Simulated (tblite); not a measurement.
## Run report: C₂H₄F₂S, geometry relaxation

- system: C₂H₄F₂S
- method: GFN2-xTB geometry optimisation, gas phase (tblite 0.8.0)

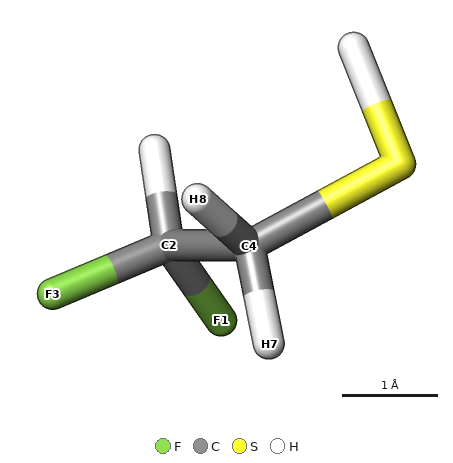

Figure 1. The structure as given in the input (stick view, seen at a tilt; atoms are numbered from 1 in the order of the input).

Input file:
```
{"job": {"xc": "GFN2-xTB", "basis": "xTB", "kind": "relax"}, "charge": 0, "multiplicity": 1}
F     -1.055300     0.794300    -1.605900
C     -0.757900     0.545000    -0.320000
F     -1.920200     0.282400     0.325300
C      0.137800    -0.677500    -0.217300
S      1.816900    -0.396900    -0.849400
H     -0.315100     1.434100     0.135100
H     -0.304100    -1.507700    -0.777500
H      0.224700    -0.999500     0.839200
H      2.186700     0.531700     0.039800
```

The first line tells a small driver script what to run in tblite; the rest is the geometry in Å.

Machine: 1 CPU thread, shared host.

Command:
```bash
OMP_NUM_THREADS=1 python <driver script> task.json out
```

The program's output:
```
step      E/eV     max force
  0    -517.64109    0.867
  1    -517.65552    0.229
  2    -517.65902    0.192
  3    -517.66144    0.167
  4    -517.66305    0.095
  5    -517.66358    0.072
  6    -517.66394    0.057
  7    -517.66423    0.055
  8    -517.66441    0.038
  9    -517.66441    0.038
 10    -517.66447    0.026
 11    -517.66453    0.021
 12    -517.66458    0.024
 13    -517.66469    0.034
 14    -517.66480    0.035
 15    -517.66492    0.040
 16    -517.66505    0.042
 17    -517.66521    0.048
 18    -517.66541    0.052
 19    -517.66565    0.044
 20    -517.66588    0.043
 21    -517.66605    0.037
 22    -517.66620    0.047
 23    -517.66641    0.062
 24    -517.66678    0.068
 25    -517.66729    0.073
 26    -517.66765    0.054
 27    -517.66785    0.043
 28    -517.66802    0.041
 29    -517.66812    0.034
 30    -517.66823    0.037
 31    -517.66839    0.039
 32    -517.66858    0.046
 33    -517.66877    0.034
 34    -517.66889    0.022
 35    -517.66893    0.019
 36    -517.66895    0.011
 37    -517.66898    0.012
 38    -517.66899    0.009
 39    -517.66899    0.007
 40    -517.66900    0.006
 41    -517.66901    0.007
 42    -517.66901    0.006
 43    -517.66901    0.006
 44    -517.66902    0.007
 45    -517.66902    0.009
 46    -517.66904    0.010
 47    -517.66905    0.009
 48    -517.66906    0.009
 49    -517.66907    0.010
 50    -517.66908    0.009
 51    -517.66909    0.007
 52    -517.66910    0.005
 53    -517.66910    0.005
 54    -517.66910    0.004
 55    -517.66910    0.005
 56    -517.66911    0.005
 57    -517.66911    0.002
```

Trajectory as extended XYZ (Å, eV, eV/Å), 11 of the 12 frames kept, from step=0 to step=57:
```
9
Properties=species:S:1:pos:R:3:forces:R:3 step=0 energy=-517.64109
F    -1.0553    0.7943   -1.6059   -0.1710   0.1880  -0.0690
C    -0.7579    0.5450   -0.3200    0.1760  -0.5110   0.0580
F    -1.9202    0.2824    0.3253   -0.1420   0.0990  -0.0480
C     0.1378   -0.6775   -0.2173    0.1090  -0.4560   0.7290
S     1.8169   -0.3969   -0.8494    0.0670   0.0370  -0.1560
H    -0.3151    1.4341    0.1351    0.0480   0.2980  -0.0090
H    -0.3041   -1.5077   -0.7775    0.1540   0.1830  -0.0920
H     0.2247   -0.9995    0.8392   -0.1420   0.2370  -0.4020
H     2.1867    0.5317    0.0398   -0.0990  -0.0750  -0.0100
9
Properties=species:S:1:pos:R:3:forces:R:3 step=5 energy=-517.66358
F    -1.0633    0.8014   -1.5965    0.0110  -0.0220  -0.0280
C    -0.7494    0.5301   -0.3133   -0.0320   0.0400  -0.0090
F    -1.9263    0.2904    0.3188    0.0110  -0.0060   0.0350
C     0.1466   -0.6928   -0.1996   -0.0340   0.0390   0.0080
S     1.8171   -0.3948   -0.8611   -0.0280   0.0040  -0.0060
H    -0.3153    1.4424    0.1258    0.0320  -0.0010   0.0090
H    -0.2868   -1.5012   -0.7889    0.0680  -0.0200  -0.0120
H     0.2148   -0.9926    0.8456   -0.0100  -0.0140   0.0000
H     2.1761    0.5230    0.0387   -0.0180  -0.0210   0.0040
9
Properties=species:S:1:pos:R:3:forces:R:3 step=10 energy=-517.66447
F    -1.0635    0.7996   -1.5978   -0.0080  -0.0090  -0.0030
C    -0.7513    0.5322   -0.3133    0.0040  -0.0100  -0.0030
F    -1.9259    0.2918    0.3222    0.0040   0.0210   0.0150
C     0.1448   -0.6907   -0.1982    0.0030  -0.0070  -0.0090
S     1.8132   -0.3936   -0.8631   -0.0090   0.0130   0.0040
H    -0.3121    1.4431    0.1250    0.0020  -0.0040  -0.0050
H    -0.2765   -1.5024   -0.7917    0.0050  -0.0050   0.0030
H     0.2121   -0.9933    0.8469   -0.0080   0.0000  -0.0180
H     2.1728    0.5193    0.0395    0.0050   0.0010   0.0140
9
Properties=species:S:1:pos:R:3:forces:R:3 step=15 energy=-517.66492
F    -1.0692    0.7940   -1.5988   -0.0220   0.0010  -0.0030
C    -0.7515    0.5307   -0.3151   -0.0060   0.0070   0.0020
F    -1.9229    0.3018    0.3306   -0.0070  -0.0170   0.0000
C     0.1439   -0.6921   -0.2021   -0.0070  -0.0060   0.0170
S     1.8120   -0.3856   -0.8625    0.0090   0.0020  -0.0050
H    -0.3084    1.4406    0.1201    0.0290   0.0170  -0.0220
H    -0.2739   -1.5072   -0.7933    0.0070   0.0150  -0.0210
H     0.2087   -0.9951    0.8421    0.0100  -0.0080   0.0220
H     2.1747    0.5189    0.0484   -0.0130  -0.0110   0.0100
9
Properties=species:S:1:pos:R:3:forces:R:3 step=20 energy=-517.66588
F    -1.0928    0.7810   -1.5989    0.0020  -0.0150   0.0180
C    -0.7533    0.5299   -0.3176    0.0120  -0.0020  -0.0010
F    -1.9163    0.3166    0.3486    0.0330   0.0010   0.0090
C     0.1417   -0.6950   -0.2046    0.0160   0.0260  -0.0170
S     1.8101   -0.3684   -0.8607   -0.0050  -0.0190   0.0200
H    -0.2890    1.4411    0.0960   -0.0390  -0.0080  -0.0160
H    -0.2651   -1.5084   -0.8062   -0.0090   0.0240   0.0080
H     0.2061   -1.0028    0.8393    0.0000   0.0020  -0.0280
H     2.1721    0.5121    0.0736   -0.0090  -0.0100   0.0070
9
Properties=species:S:1:pos:R:3:forces:R:3 step=31 energy=-517.66839
F    -1.1637    0.7337   -1.5954    0.0030   0.0050   0.0060
C    -0.7518    0.5325   -0.3263   -0.0330   0.0120  -0.0080
F    -1.8753    0.3419    0.4110    0.0110  -0.0030   0.0060
C     0.1463   -0.6910   -0.2232   -0.0090   0.0310   0.0030
S     1.8252   -0.3501   -0.8377    0.0140   0.0010   0.0110
H    -0.2749    1.4626    0.0262   -0.0040  -0.0370  -0.0120
H    -0.2568   -1.4916   -0.8443    0.0200   0.0140   0.0090
H     0.1973   -1.0178    0.8147   -0.0140  -0.0090   0.0000
H     2.1672    0.4858    0.1445    0.0130  -0.0140  -0.0160
9
Properties=species:S:1:pos:R:3:forces:R:3 step=36 energy=-517.66895
F    -1.2064    0.7127   -1.5914   -0.0020  -0.0040  -0.0010
C    -0.7566    0.5339   -0.3323    0.0070  -0.0050   0.0020
F    -1.8556    0.3556    0.4433   -0.0030   0.0030  -0.0010
C     0.1471   -0.6860   -0.2317    0.0080  -0.0030   0.0010
S     1.8345   -0.3414   -0.8222   -0.0060  -0.0020  -0.0090
H    -0.2679    1.4680   -0.0123   -0.0060   0.0070   0.0060
H    -0.2442   -1.4825   -0.8646    0.0080   0.0030  -0.0030
H     0.1854   -1.0256    0.8028   -0.0080   0.0060   0.0030
H     2.1773    0.4713    0.1779    0.0020  -0.0050   0.0020
9
Properties=species:S:1:pos:R:3:forces:R:3 step=41 energy=-517.66901
F    -1.2013    0.7155   -1.5920    0.0020  -0.0010   0.0010
C    -0.7564    0.5339   -0.3314   -0.0040   0.0020   0.0000
F    -1.8591    0.3525    0.4386    0.0010  -0.0010  -0.0020
C     0.1475   -0.6856   -0.2301   -0.0030   0.0000   0.0010
S     1.8336   -0.3443   -0.8246    0.0030   0.0060   0.0000
H    -0.2712    1.4681   -0.0057   -0.0020  -0.0010  -0.0020
H    -0.2435   -1.4828   -0.8623   -0.0020   0.0000   0.0010
H     0.1845   -1.0230    0.8051    0.0030   0.0000   0.0010
H     2.1796    0.4718    0.1719    0.0010  -0.0060   0.0000
9
Properties=species:S:1:pos:R:3:forces:R:3 step=46 energy=-517.66904
F    -1.2047    0.7117   -1.5919   -0.0070   0.0030  -0.0050
C    -0.7573    0.5341   -0.3318    0.0040  -0.0030  -0.0020
F    -1.8576    0.3542    0.4415   -0.0060   0.0000   0.0000
C     0.1475   -0.6849   -0.2306    0.0060   0.0020  -0.0020
S     1.8331   -0.3396   -0.8257   -0.0060  -0.0070  -0.0030
H    -0.2715    1.4693   -0.0104    0.0000   0.0020   0.0020
H    -0.2425   -1.4817   -0.8641   -0.0010   0.0010   0.0060
H     0.1851   -1.0228    0.8046    0.0040  -0.0010  -0.0040
H     2.1815    0.4657    0.1778    0.0060   0.0030   0.0080
9
Properties=species:S:1:pos:R:3:forces:R:3 step=51 energy=-517.66909
F    -1.2045    0.7122   -1.5931    0.0000   0.0000   0.0010
C    -0.7591    0.5345   -0.3321   -0.0050   0.0040   0.0000
F    -1.8613    0.3512    0.4382    0.0010  -0.0030   0.0000
C     0.1483   -0.6825   -0.2299   -0.0050   0.0010  -0.0010
S     1.8320   -0.3375   -0.8295    0.0050   0.0030   0.0020
H    -0.2773    1.4710   -0.0086    0.0040  -0.0020   0.0010
H    -0.2432   -1.4808   -0.8605    0.0010  -0.0030  -0.0010
H     0.1887   -1.0194    0.8053    0.0020   0.0050   0.0000
H     2.1902    0.4574    0.1797   -0.0040  -0.0050  -0.0030
9
Properties=species:S:1:pos:R:3:forces:R:3 step=57 energy=-517.66911
F    -1.2054    0.7123   -1.5933   -0.0010   0.0010  -0.0010
C    -0.7599    0.5346   -0.3325    0.0010   0.0000  -0.0010
F    -1.8618    0.3505    0.4380    0.0020  -0.0010   0.0000
C     0.1482   -0.6819   -0.2304    0.0010   0.0000   0.0000
S     1.8318   -0.3361   -0.8308   -0.0020  -0.0010  -0.0010
H    -0.2777    1.4709   -0.0088   -0.0010   0.0000   0.0010
H    -0.2429   -1.4813   -0.8598    0.0000   0.0000   0.0010
H     0.1902   -1.0168    0.8053   -0.0010  -0.0010   0.0000
H     2.1910    0.4537    0.1817    0.0000   0.0010   0.0020
```

Results in brief:

- outcome: converged
- total energy: −517.6691 eV
- peak memory: 0.18 GiB

The GFN2-xTB geometry optimisation behind this (9 atoms in its input) took 0.14 s of wall time on one thread of Arm Neoverse V2. The machine was shared with other jobs.
